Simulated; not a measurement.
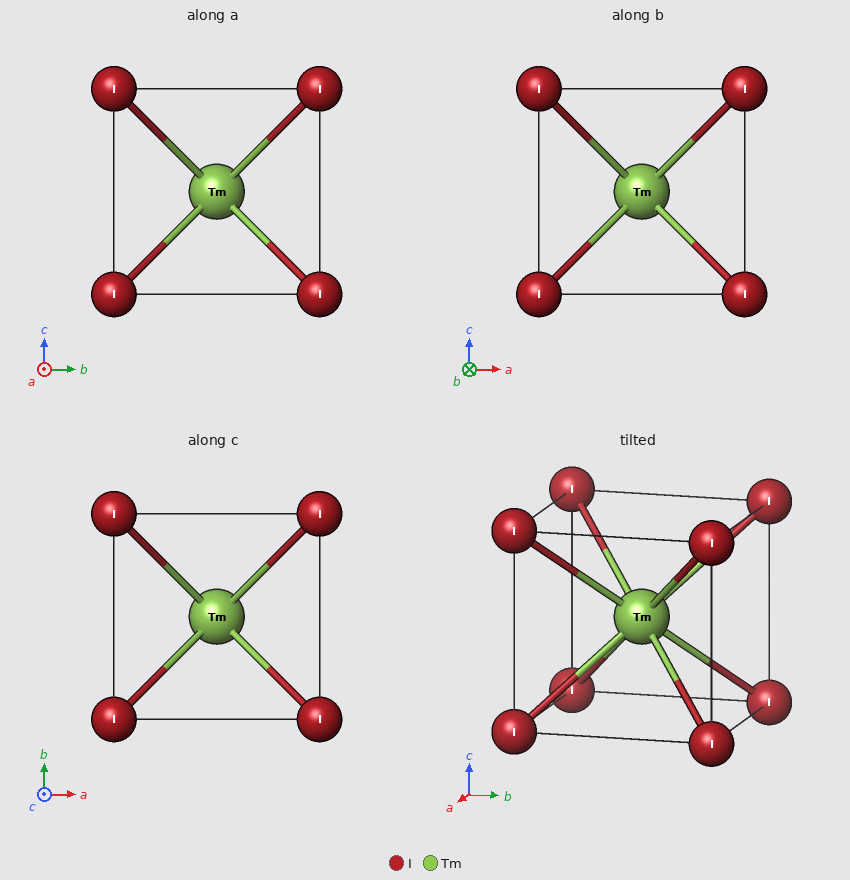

View along the a axis, along the b axis, along the c axis and slightly off an axis, drawn as a ball-and-stick model. Lines trace the edges of the conventional unit cell.

Lattice parameters: a = 4.436 Å, b = 4.436 Å, c = 4.436 Å, α = 90.00°, β = 90.00°, γ = 90.00°. Put a along x and b in the xy plane.

Set out the cell and atoms as a POSCAR file.

Answer.
```
I Tm
1.0
     4.436    0.000    0.000
     0.000    4.436    0.000
     0.000    0.000    4.436
I Tm
1 1
Direct
  0.0000 0.0000 0.0000
  0.5000 0.5000 0.5000
```

The picture shows a generated cell, made by putting these elements into a known structure type (the compound may or may not exist in this form); the geometry isn't optimised. It was run through an electronic-structure code as a DFT input.

Cost: the run behind this (4 atoms in its input) needed 4.5 min of wall time on one thread (processor not recorded). The program was a development build.
